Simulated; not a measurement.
**[BH2F2]− (SMILES F[BH2-]F): the energy, rung by rung**

[BH2F2]−: 5 atoms, total charge -1, spin state singlet. As SMILES, `F[BH2-]F`. The coordinates come from a GFN2-xTB relaxation.

```jsonl
{"atom": "F", "x (Å)": "-1.1770", "y (Å)": "0.6245", "z (Å)": "0.3832"}
{"atom": "B", "x (Å)": "0.0335", "y (Å)": "0.0143", "z (Å)": "-0.0561"}
{"atom": "F", "x (Å)": "0.4076", "y (Å)": "-0.9473", "z (Å)": "0.9267"}
{"atom": "H", "x (Å)": "-0.1719", "y (Å)": "-0.5601", "z (Å)": "-1.1189"}
{"atom": "H", "x (Å)": "0.9078", "y (Å)": "0.8687", "z (Å)": "-0.1348"}
```

Quantity: the energy change with the B2–H4 bond stretched from 1.225 to 2.451 Å, in eV. The values are calculated.

| level | kind | program | value (eV) | less FCI/STO-3G | CPU time (all runs) |
| --- | --- | --- | --- | --- | --- |
| HF/STO-3G (restricted) | Hartree–Fock | unnamed code | 5.67 | +1.35 | 0.15 s |
| SVWN5/STO-3G (restricted) | LDA | unnamed code | 3.68 | -0.64 | 1.2 s |
| BLYP/STO-3G (restricted) | GGA | unnamed code | 3.21 | -1.11 | 1.8 s |
| BHLYP/STO-3G (restricted) | global hybrid | unnamed code | 4.73 | +0.41 | 1.7 s |
| r2SCAN0/STO-3G (restricted) | hybrid meta-GGA | unnamed code | 4.38 | +0.06 | 4.4 s |
| wB97M-V/STO-3G (restricted) | range-separated hybrid | unnamed code | 4.28 | -0.04 | 29 s |
| B2PLYP/STO-3G (restricted) | double hybrid | unnamed code | 4.23 | -0.09 | 2.5 s |
| CCSD(T)/STO-3G (restricted) | coupled cluster or CI | unnamed code | 4.31 | -0.01 | 0.27 s |
| CCSDTQ/STO-3G (restricted) | coupled cluster or CI | unnamed code | 4.32 | 0.00 | 20 s |
| FCI/STO-3G | exact in the basis | unnamed code | 4.32 | 0.00 | 6 s |

FCI/STO-3G is exact within its basis and frozen core, so for wave-function methods in that basis the difference is their error; functionals converge differently with the basis, so for them it is only a difference. A spin-restricted reference rises too steeply as a bond breaks; here HF/STO-3G, BHLYP/STO-3G lie well above the multireference or unrestricted value. Sets without diffuse functions describe the anion poorly. The first shape isn't each level's own minimum. The values span 3.21 to 5.67 eV. All rows use very small basis sets, so none should be taken for the real molecule's value. In so small a basis fixed costs decide the times, and correlated methods can beat functionals. CPU times are rough (shared hosts).

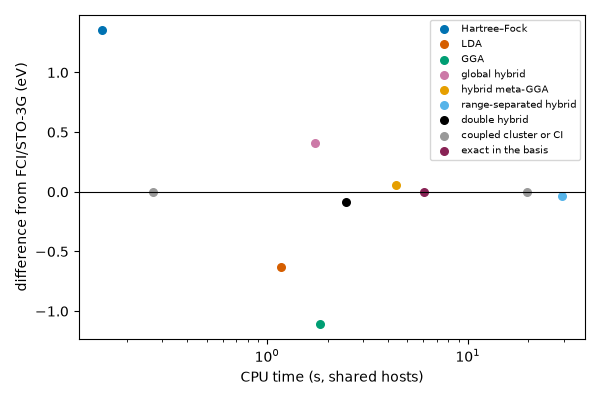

Difference from FCI/STO-3G against processor time, one point a level.

Hardware used for the timed runs behind this: one thread of Arm Neoverse V1. The machines were shared, and the program was a development build.
